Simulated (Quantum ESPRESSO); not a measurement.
**Core-hole calculation of the Cu K edge in CuS (Fm-3m)**

Aim: the near-edge shape at the Cu K edge of CuS (Fm-3m), and what the core hole does to it.

Method: X-ray absorption near-edge structure, plane-wave PAW LDA, one-electron final states by a Lanczos continued fraction, in Quantum ESPRESSO 7.5.

## Step 1: Set-up

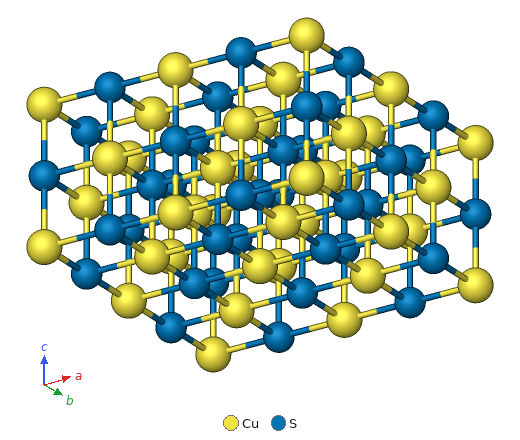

The starting structure, seen from a free direction (copper yellow, sulfur blue). 2×2×1 cells are drawn. This picture shows the conventional cell, with its axes. Some periodic images of atoms are drawn too.

## Step 2: The field without a hole

A plain self-consistent run shows whether there is a gap, which decides the set-up of the core-hole run.

scf.in

```
&control
   calculation='scf', prefix='x', pseudo_dir='../pp', outdir='tmp', tprnfor=.true.
/
&system
   ibrav=0, nat=2, ntyp=2, nbnd=13
   ecutwfc=61, ecutrho=340
   occupations='smearing', smearing='mv', degauss=0.015
/
&electrons
   conv_thr=2.0e-08, electron_maxstep=120
   mixing_beta=0.5
/
ATOMIC_SPECIES
Cu3 1.0 Cu.lda-dn-kjpaw.UPF
S 1.0 S.lda-nl-kjpaw.UPF
CELL_PARAMETERS angstrom
  0.00000000 2.43990300 2.43990300
  2.43990300 0.00000000 2.43990300
  2.43990300 2.43990300 0.00000000
ATOMIC_POSITIONS crystal
Cu3  0.00000000 0.00000000 0.00000000
S    0.50000000 0.50000000 0.50000000
K_POINTS automatic
9 9 9 0 0 0
```

Cu.lda-dn-kjpaw.ld1.in

```
&input
   title='Cu', zed=29., rel=1, iswitch=3, dft='PZ',
   config='[Ar] 4s1.5 4p0 3d9.5'
/
&inputp
   file_pseudopw='Cu.lda-dn-kjpaw.UPF', author='',
   lpaw=.true.,
   pseudotype=3,
   lloc=-1,
   rcloc=1.9,
   which_augfun='PSQ',
   rmatch_augfun_nc=.true.,
   nlcc=.true.,
   new_core_ps=.true.,
   rcore=1.0,
   tm=.true.,
   lgipaw_reconstruction=.true., use_paw_as_gipaw=.true.
/
6
4S  1  0  1.50  0.00  1.30  2.10  0.0
4S  1  0  0.00  6.10  1.30  2.10  0.0
4P  2  1  0.00  0.00  1.30  2.10  0.0
4P  2  1  0.00  6.30  1.30  2.10  0.0
3D  3  2  9.50  0.00  1.30  1.80  0.0
3D  3  2  0.00 -0.20  1.30  1.80  0.0
```

S.lda-nl-kjpaw.ld1.in

```
&input
   title='S', zed=16., rel=1, iswitch=3, dft='PZ',
   config='[Ne] 3s2 3p4 3d-1'
/
&inputp
   file_pseudopw='S.lda-nl-kjpaw.UPF', author='',
   lpaw=.true.,
   pseudotype=3,
   lloc=2,
   which_augfun='PSQ',
   rmatch_augfun_nc=.true.,
   nlcc=.true.,
   new_core_ps=.true.,
   rcore=1.5,
   tm=.true.,
   lgipaw_reconstruction=.true., use_paw_as_gipaw=.true.
/
5
3S  1  0  2.00  0.00  1.50  1.70  0.0
3S  1  0  0.00  6.00  1.50  1.70  0.0
3P  2  1  4.00  0.00  1.50  1.70  0.0
3P  2  1  0.00  3.00  1.50  1.70  0.0
3D  3  2  0.00  1.50  1.60  1.60  0.0
```

On the command line:

```sh
> OMP_NUM_THREADS=1 mpirun --oversubscribe --bind-to none -np 4 pw.x -nk 4 -in scf.in > scf.out
```

The program printed:

```text
     [... banner and references ...]
using ibrav=0 with symmetry is DISCOURAGED, use correct ibrav instead

     G-vector sticks info
     --------------------

     Using Slab Decomposition

     bravais-lattice index     =            0
     lattice parameter (alat)  =       6.5206  a.u.
     unit-cell volume          =     196.0398 (a.u.)^3
     number of atoms/cell      =            2
     number of atomic types    =            2
     number of electrons       =        17.00
     number of Kohn-Sham states=           13
     kinetic-energy cutoff     =      61.0000  Ry
     charge density cutoff     =     340.0000  Ry
     scf convergence threshold =      2.0E-08
     mixing beta               =       0.5000
     number of iterations used =            8  plain     mixing
     Exchange-correlation= SLA  PZ   NOGX NOGC
                           (   1   1   0   0   0   0   0)

     celldm(1)=   6.520583  celldm(2)=   0.000000  celldm(3)=   0.000000
     celldm(4)=   0.000000  celldm(5)=   0.000000  celldm(6)=   0.000000

     crystal axes: (cart. coord. in units of alat)
               a(1) = (   0.000000   0.707107   0.707107 )
               a(2) = (   0.707107   0.000000   0.707107 )
               a(3) = (   0.707107   0.707107   0.000000 )

     reciprocal axes: (cart. coord. in units 2 pi/alat)
               b(1) = ( -0.707107  0.707107  0.707107 )
               b(2) = (  0.707107 -0.707107  0.707107 )
               b(3) = (  0.707107  0.707107 -0.707107 )

     PseudoPot. #1 for Cu:     Pseudo is Projector augmented-wave + core cor, Zval = 11.0

     ../pp/S.lda-nl-kjpaw.UPF
     Pseudo is Projector augmented-wave + core cor, Zval =  6.0
     Shape of augmentation charge: PSQ
     Using radial grid of 1151 points,  4 beta functions with:
                l(1) =   0
                l(2) =   0
                l(3) =   1
                l(4) =   1
     Q(r) pseudized with 0 coefficients

     atomic species   valence    mass     pseudopotential
     Cu3              11.00     1.00000     Cu( 1.00)
     S                 6.00     1.00000     S ( 1.00)

     48 Sym. Ops., with inversion, found

   Cartesian axes

     site n.     atom                  positions (alat units)
         1        Cu3    tau(   1) = (   0.0000000   0.0000000   0.0000000  )
         2        S      tau(   2) = (   0.7071068   0.7071068   0.7071068  )

     number of k points=    35  Marzari-Vanderbilt smearing, width (Ry)=  0.0150
                       cart. coord. in units 2pi/alat
        k(    1) = (   0.0000000   0.0000000   0.0000000), wk =   0.0027435
        k(    2) = (   0.0785674   0.0785674  -0.0785674), wk =   0.0219479
        k(    3) = (   0.1571348   0.1571348  -0.1571348), wk =   0.0219479
        k(    4) = (   0.2357023   0.2357023  -0.2357023), wk =   0.0219479
        k(    5) = (   0.3142697   0.3142697  -0.3142697), wk =   0.0219479
[...]
k(   33) = (  -0.0785674  -0.5499719   0.7071068), wk =   0.0658436
        k(   34) = (  -0.0000000  -0.4714045   0.6285394), wk =   0.0658436
        k(   35) = (  -0.0785674  -0.3928371   0.7071068), wk =   0.0658436

     Dense  grid:    20827 G-vectors     FFT dimensions: (  40,  40,  40)

     Smooth grid:    12627 G-vectors     FFT dimensions: (  36,  36,  36)

     Initial potential from superposition of free atoms

     starting charge      16.9998, renormalised to      17.0000
     Starting wfcs are   13 randomized atomic wfcs
     Checking if some PAW data can be deallocated...

     per-process dynamical memory:    25.9 Mb

     Self-consistent Calculation

     iteration #  1     ecut=    61.00 Ry     beta= 0.50
     Davidson diagonalization with overlap
     ethr =  1.00E-02,  avg # of iterations =  4.5

     Threshold (ethr) on eigenvalues was too large:
     Diagonalizing with lowered threshold

     Davidson diagonalization with overlap
[...]
Davidson diagonalization with overlap
     ethr =  5.56E-04,  avg # of iterations =  2.0

     total energy              =    -271.81628371 Ry
     estimated scf accuracy    <       0.00108419 Ry

     iteration #  4     ecut=    61.00 Ry     beta= 0.50
     Davidson diagonalization with overlap
     ethr =  6.38E-06,  avg # of iterations =  3.9

     total energy              =    -271.81653794 Ry
     estimated scf accuracy    <       0.00038896 Ry

     iteration #  5     ecut=    61.00 Ry     beta= 0.50
     Davidson diagonalization with overlap
     ethr =  2.29E-06,  avg # of iterations =  1.6

     total energy              =    -271.81658949 Ry
     estimated scf accuracy    <       0.00000109 Ry

     iteration #  6     ecut=    61.00 Ry     beta= 0.50
     Davidson diagonalization with overlap
     ethr =  6.42E-09,  avg # of iterations =  5.0

     total energy              =    -271.81659297 Ry
     estimated scf accuracy    <       0.00000058 Ry

     iteration #  7     ecut=    61.00 Ry     beta= 0.50
     Davidson diagonalization with overlap
     ethr =  3.39E-09,  avg # of iterations =  1.6

     End of self-consistent calculation

          k = 0.0000 0.0000 0.0000 (  1591 PWs)   bands (ev):

    -5.2721   6.4766   6.4766   6.5391   6.5391   6.5391   8.6968   8.6968
     8.6968  13.0570  19.1139  19.1139  19.1139

          k = 0.0786 0.0786-0.0786 (  1552 PWs)   bands (ev):

    -5.1092   6.2423   6.2423   6.3104   6.5796   6.5796   7.9555   8.9772
     8.9772  13.8802  18.2904  19.0899  19.0899

          k = 0.1571 0.1571-0.1571 (  1564 PWs)   bands (ev):

    -4.6477   5.1541   5.7834   5.7834   6.7045   6.7045   7.3294   9.5495
     9.5495  14.7034  17.8637  17.9889  17.9890

          k = 0.2357 0.2357-0.2357 (  1591 PWs)   bands (ev):

    -3.9949   3.5614   5.3885   5.3885   6.8537   6.8537   7.2553  10.1153
    10.1153  14.2597  16.6258  16.6258  18.8018

          k = 0.3143 0.3143-0.3143 (  1574 PWs)   bands (ev):

    -3.4362   2.4584   5.1712   5.1712   6.9551   6.9551   7.2828  10.4875
    10.4875  13.7600  15.8069  15.8069  19.3938

          k = 0.1571 0.0000-0.0000 (  1551 PWs)   bands (ev):

[...]
k =-0.2357-0.3928 0.3928 (  1567 PWs)   bands (ev):

[...]
k =-0.1571-0.3143 0.3143 (  1574 PWs)   bands (ev):

[...]
k =-0.0786-0.2357 0.2357 (  1574 PWs)   bands (ev):

[...]
k =-0.0000-0.1571 0.1571 (  1556 PWs)   bands (ev):

[...]
k =-0.1571-0.4714 0.4714 (  1571 PWs)   bands (ev):

[...]
k = 0.3143 0.1571-0.0000 (  1570 PWs)   bands (ev):

[...]
k = 0.3928 0.2357-0.0786 (  1576 PWs)   bands (ev):

[...]
k = 0.4714 0.1571-0.0000 (  1574 PWs)   bands (ev):

[...]
k = 0.0000-0.3143 0.4714 (  1579 PWs)   bands (ev):

[...]
k =-0.0786-0.5500 0.7071 (  1582 PWs)   bands (ev):

    -3.0626   3.7048   5.4449   5.5078   6.8757   7.0561   7.2398   7.2761
     7.6964  11.9339  16.1724  20.0803  21.5395

          k =-0.0000-0.4714 0.6285 (  1587 PWs)   bands (ev):

    -2.9482   3.9950   4.4865   5.3187   6.9064   7.0620   7.2160   7.4289
     7.8447  13.0212  16.9243  19.1213  19.8834

          k =-0.0786-0.3928 0.7071 (  1585 PWs)   bands (ev):

    -2.9505   3.9679   4.6272   4.9401   7.0277   7.0770   7.2810   7.3631
     7.8163  14.2723  17.1978  17.7252  19.1999

     the Fermi energy is     9.5048 ev

!    total energy              =    -271.81659307 Ry
     total all-electron energy =     -4100.891415 Ry
     estimated scf accuracy    <          8.9E-09 Ry
     smearing contrib. (-TS)   =      -0.00011979 Ry
     internal energy E=F+TS    =    -271.81647328 Ry

     The total energy is F=E-TS. E is the sum of the following terms:
     one-electron contribution =     -39.31489771 Ry
     hartree contribution      =      39.11076915 Ry
     xc contribution           =     -48.91349713 Ry
     ewald contribution        =     -93.65812271 Ry
     one-center paw contrib.   =    -129.04072489 Ry

     convergence has been achieved in   7 iterations

     Forces acting on atoms (cartesian axes, Ry/au):

     atom    1 type  1   force =     0.00000000    0.00000000   -0.00000000
     atom    2 type  2   force =     0.00000000   -0.00000000    0.00000000

     Total force =     0.000000     Total SCF correction =     0.000000

     XML data file, charge density, pseudopotentials, collected wavefunctions

=------------------------------------------------------------------------------=
   JOB DONE.
=------------------------------------------------------------------------------=
```

The job ended after 3.8 s (4 MPI ranks of AMD EPYC 7R13 (Zen 3), shared host; peak memory 0.08 GiB; 14 s of CPU time).

Absorbing atoms carry a label of their own (element plus a letter or digit), as the spectrum program needs them as separate species.

The mesh shows no gap, so the system is treated as a metal and the core electron is put at the Fermi level (neutral cell).

## Step 3: Spectrum without a core hole, Cu atom 1

This cheap baseline ignores the attraction of the hole: it shows the absorber's empty states as they are in the ground state.

The absorber has 6 S at 2.44 Å (octahedral, site symmetry m-3m).

xspectra.in

```
&input_xspectra
   calculation='xanes_dipole', edge='K'
   prefix='x', outdir='tmp', xiabs=1, xe0=9.5048
   xonly_plot=.false., x_save_file='xanes.sav'
   xniter=3000, xcheck_conv=20, xerror=0.005
   xcoordcrys=.false., xepsilon(1)=1, xepsilon(2)=0, xepsilon(3)=0
/
&plot
   xnepoint=413, xemin=-10, xemax=45, terminator=.true., cut_occ_states=.true.
   xgamma=0.4
/
&pseudos
   filecore='../Cu.wfc'
/
&cut_occ
   cut_desmooth=0.1, cut_stepl=0.05, cut_stepu=0.05, cut_ierror=1e-5
/
8 8 8 0 0 0
```

On the command line:

```sh
> OMP_NUM_THREADS=1 mpirun --oversubscribe --bind-to none -np 4 xspectra.x -nk 4 -in xspectra.in > xspectra.out
```

The program printed:

```text
     [... banner and references ...]
Reading input_file

     calculation: xanes_dipole

     xepsilon  [cartesian coordinates]:   1.000000   0.000000   0.000000

     xonly_plot: FALSE
        => complete calculation: Lanczos + spectrum plot

     filecore (core-wavefunction file): ../Cu.wfc

     main plot parameters:
        cut_occ_states: TRUE
        gamma_mode:  constant
        -> using xgamma [eV]:  0.40
        xemin [eV]: -10.00
        xemax [eV]:  45.00
        xnepoint:  413
        xe0 [eV]:   9.504800 (energy zero read in input file)

[...]
Results of STEP 1 successfully written in x_save_file
     x_save_file name:
     ->  xanes.sav
     x_save_file version:  2

     ... End STEP 1 ...

     ... Begin STEP 2 ...

     The spectrum is calculated using the following parameters:
        xe0 [eV]:    9.5048
        the occupied states are elimintate from the spectrum
        xemin [eV]: -10.00
        xemax [eV]:  45.00
        xnepoint:  413
        constant broadening parameter [eV]:    0.400
        Core level energy [eV]:  -8979.
         (from electron binding energy of neutral atoms in X-ray data booklet)

     Cross-section successfully written in xanes.dat

     ... End STEP 2 ...

                                END JOB XSpectra
```

Wall time 17 s (4 MPI ranks); peak memory 0.09 GiB.

The core hole lives too briefly for so narrow a line (tabulated full width 1.6 eV). The run keeps xgamma small, and the tables are broadened afterwards: Lorentzian half width 0.78 eV up to 4 eV, rising linearly to 1.75 eV at 25 eV (not a setting of the program: the run's 0.4 eV curve was folded afterwards with a further Lorentzian).

The Cu K spectrum, Cu atom 1, no core hole (energy from the energy zero of the input (xe0, at the border of filled and empty states); intensity scaled to a mean of 1 over the first 20 eV; folded afterwards to Lorentzian half width 0.78 eV up to 4 eV, rising linearly to 1.75 eV at 25 eV; the points at xe0, where the cut of filled states can leave a spike, are interpolated):

```tsv
E (eV)	intensity
-2.0	0.07
-0.5	0.12
1.0	0.17
2.5	0.25
4.0	0.53
5.5	0.89
7.0	1.22
8.5	1.24
10.0	1.07
11.5	0.99
13.0	1.20
14.5	1.39
16.0	1.41
17.5	1.49
19.0	1.28
20.5	1.17
22.0	1.14
23.5	1.28
25.0	1.37
26.5	1.36
28.0	1.44
29.5	1.43
31.0	1.18
```

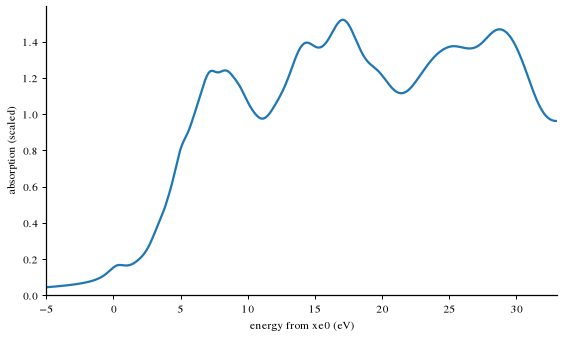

The Cu K edge, Cu atom 1, no core hole: main maxima at 14.4, 17.1 and 28.7 eV.

Main maxima below 30 eV (height): 8.3 eV (1.24), 14.4 eV (1.40), 17.1 eV (1.52) and 28.7 eV (1.47). A K edge sees empty p states on the absorber.

## Step 4: Supercell without a hole, the energy reference

The photon energy needs a difference of total energies, so the cell and mesh of the coming hole run are first run without a hole.

scf.in

```
&control
   calculation='scf', prefix='x', pseudo_dir='../pp', outdir='tmp', tprnfor=.true.
/
&system
   ibrav=0, nat=12, ntyp=2, nbnd=63
   ecutwfc=61, ecutrho=340
   occupations='smearing', smearing='mv', degauss=0.015
/
&electrons
   conv_thr=1.2e-07, electron_maxstep=120
   mixing_beta=0.5
/
ATOMIC_SPECIES
Cu 1.0 Cu.lda-dn-kjpaw.UPF
S 1.0 S.lda-nl-kjpaw.UPF
CELL_PARAMETERS angstrom
  2.43990300 4.87980600 2.43990300
  4.87980600 -2.43990300 -2.43990300
  -2.43990300 4.87980600 -2.43990300
ATOMIC_POSITIONS crystal
Cu   0.00000000 0.00000000 0.00000000
Cu   0.50000000 0.33333333 0.16666667
Cu   0.00000000 0.66666667 0.33333333
Cu   0.00000000 0.33333333 0.66666667
Cu   0.50000000 0.66666667 0.83333333
Cu   0.50000000 0.00000000 0.50000000
S    0.75000000 0.00000000 0.75000000
S    0.25000000 0.33333333 0.91666667
S    0.75000000 0.66666667 0.08333333
S    0.75000000 0.33333333 0.41666667
S    0.25000000 0.66666667 0.58333333
S    0.25000000 0.00000000 0.25000000
K_POINTS automatic
5 5 5 0 0 0
```

On the command line:

```sh
> OMP_NUM_THREADS=1 mpirun --oversubscribe --bind-to none -np 4 pw.x -nk 4 -in scf.in > scf.out
```

The program printed:

```text
     [... banner and references ...]
[banner, memory and clock lines left out]
Found identity + (  0.5000  0.3333  0.1667) symmetry
     This is a supercell, fractional translations are disabled
     using ibrav=0 with symmetry is DISCOURAGED, use correct ibrav instead

     G-vector sticks info

     bravais-lattice index     =            0
     lattice parameter (alat)  =      11.2940  a.u.
     unit-cell volume          =    1176.2389 (a.u.)^3
[...]
atom    3 type  1   force =    -0.00004481    0.00000000    0.00004481
[...]
atom   11 type  2   force =     0.00000399   -0.00000030   -0.00000082
     atom   12 type  2   force =    -0.00000068    0.00000272   -0.00000068

     Total force =     0.000105     Total SCF correction =     0.000244
     SCF correction compared to forces is large: reduce conv_thr to get better values

     XML data file, charge density, pseudopotentials, collected wavefunctions
[key lines of the parts left out:]
!    total energy              =   -1630.89891740 Ry
the Fermi energy is     9.4541 ev
convergence has been achieved in  12 iterations
```

The job ended after 1.7 min (4 MPI ranks; peak memory 0.35 GiB).

Reference energy: -334772.812 eV with the cores included.

[end of part 1 of 4]

[Banner, clock and machine lines of the logs are left out without a mark of their own.]

[Logs are printed without paths, hosts, clocks, repeated set-up lines and the standing remarks that a program may print on its own settings, such as how far it seeks lower states.]

[Hosts, paths, dates, database ids (printed as entryN), source tags and the programs' standing remarks are cut or masked in the printed files.]

[Lists of maxima count a maximum above −3 eV only where it reaches 4 % of the highest in the window and stands out from its surroundings by 2 % of it (1.5 % where it reaches 55 %); shoulders and weaker maxima are passed over, and of the rest the first, up to two pre-edge ones and the few strongest are named.]
